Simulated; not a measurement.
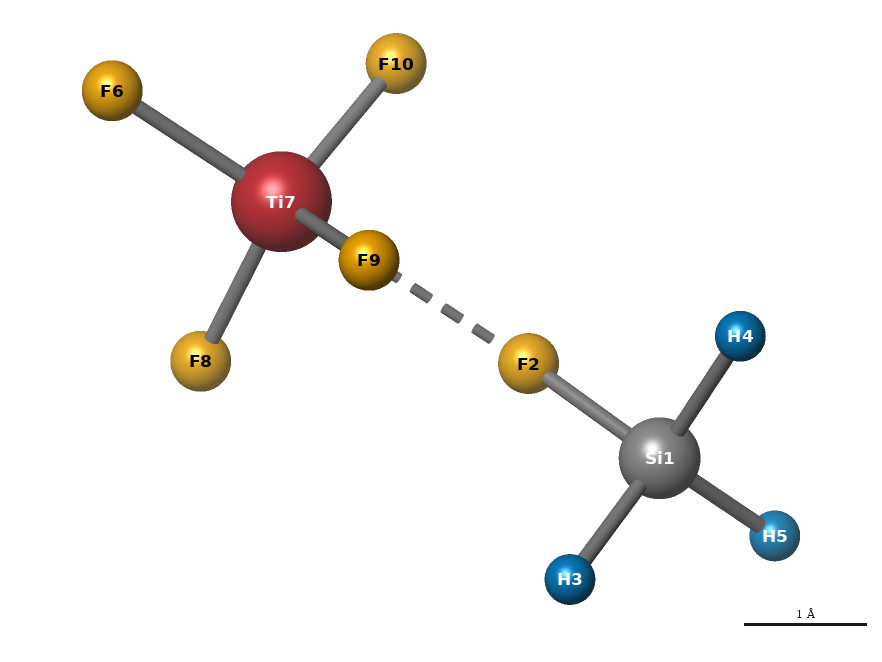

Two molecules or ions; the broken line marks their closest contact (measured against van der Waals radii). Charge 0, singlet. The computed structure is the end point of a PBE0-D4/def2-TZVP optimisation. Program: an electronic-structure code.

### Which two species are they?

FH3Si and TiF4 (`F[SiH3].[F][Ti]([F])([F])[F]`).

### How long is the contact?

F2···Ti7 is 2.51 Å.

Give the counterpoise-corrected interaction energy (kcal/mol, monomers kept as in the pair) with CCSD(T)/CBS (MP2 limit from def2-TZVPPD and def2-QZVPPD plus CCSD(T) − MP2).

```
                                                                      level  interaction energy (kcal/mol)
CCSD(T)/CBS (MP2 limit from def2-TZVPPD and def2-QZVPPD plus CCSD(T) − MP2)                           −8.2
```
